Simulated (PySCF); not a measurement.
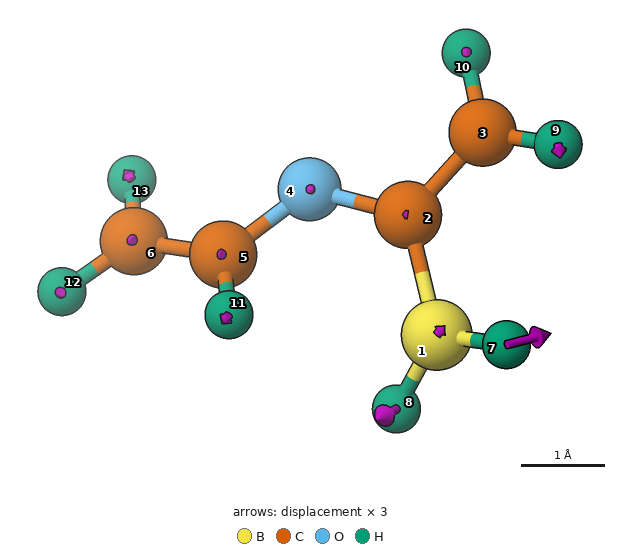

This is a relaxation of C$_{4}$H$_{7}$BO. The starting structure is drawn; purple arrows show the displacements, magnified 3 times. The two geometries are superimposed by the best rigid fit.

Style: ball-and-stick. Shown at a tilt.

The start comes from GFN2-xTB. Its atoms were then displaced at random by about 0.01 Å.

Level of theory: PBE0-D3(BJ)/def2-SVP geometry optimisation, gas phase in PySCF. 

Q: What happened in the run?

A: The atom that moves furthest after the best rigid fit is H7 (0.23 Å). By element the largest moves are H 0.23 Å, B 0.06 Å, C 0.04 Å, O 0.03 Å. Among the contacts that change: B1–H8 1.139 → 1.207 Å, C3–H9 1.043 → 1.090 Å, C2–O4 1.410 → 1.366 Å, B1–H7 1.174 → 1.206 Å. Among the angles between lasting bonds that change: B1–C2–C3 121.2° → 118.1°, B1–C2–O4 121.8° → 124.7°, H7–B1–H8 121.9° → 119.7°. After 9 geometry steps the energy has fallen by 5.15 kcal/mol. Cost: 39 s on 1 thread of Arm Neoverse V2, on a shared host.
